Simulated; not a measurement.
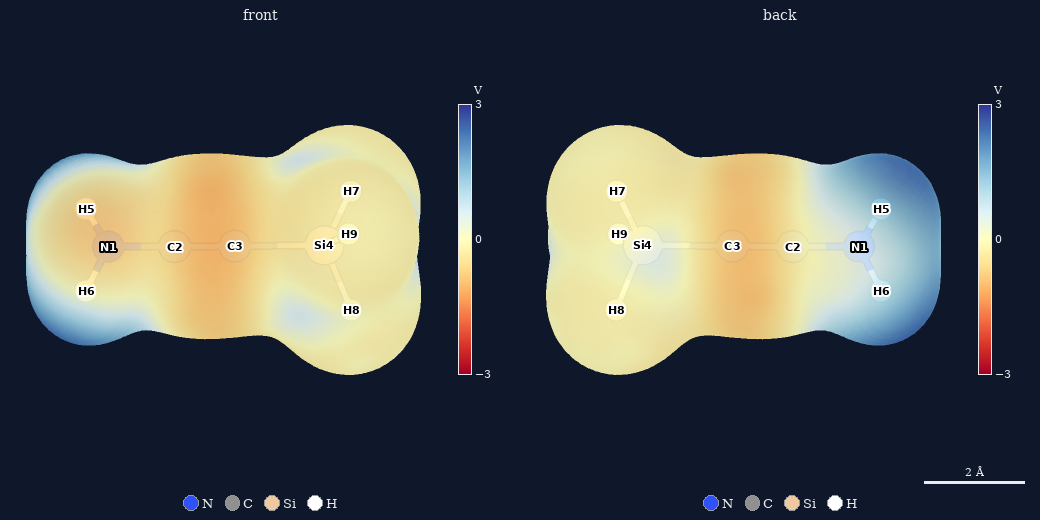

Figure 1: C$_{2}$H$_{5}$NSi. The electrostatic potential painted on the density surface at 0.002 e/bohr³, seen from the front and from behind; the colour scale runs from red (negative) to blue (positive).

Geometry: PBE0-D4/def2-TZVP.

The calculation used an electronic-structure code, RKS PBE0-D4/def2-TZVPP.

Input

```
crystal:
  periodic: [false, false, false]
  atoms:
    - {symbol: N, position_ang: [0.046603, 2.300287, -0.793109]}
    - {symbol: C, position_ang: [0.023744, 1.039465, -0.356470]}
    - {symbol: C, position_ang: [-0.017904, -0.089515, 0.084301]}
    - {symbol: Si, position_ang: [-0.075892, -1.771459, 0.737025]}
    - {symbol: H, position_ang: [0.957363, 2.721901, -0.890540]}
    - {symbol: H, position_ang: [-0.580754, 2.521217, -1.550956]}
    - {symbol: H, position_ang: [1.304106, -2.311318, 0.850058]}
    - {symbol: H, position_ang: [-0.859378, -2.641109, -0.178789]}
    - {symbol: H, position_ang: [-0.709286, -1.815668, 2.081280]}
basis:
  gaussian: {orbitals: def2-TZVPP}
hamiltonian: {xc: pbe0, dispersion: d4}
output: {orbitals: {seedname: orbitals}}
```

Run with:

```sh
dft run in.yaml --threads 2 --pin off --events-out ev --progress --plain --max-ram 4352MiB
```

Describe the electrostatic potential map.

The most negative region (about −1.1 V) lies over C2 and C3, the most positive (about +2.5 V) over H5 and H6.

The PBE0-D4/def2-TZVPP single point behind this (9 atoms in its input) took 2.8 s of wall time on 2 threads of Arm Neoverse V1. The host was shared, so the time is rough. The program was a development build.
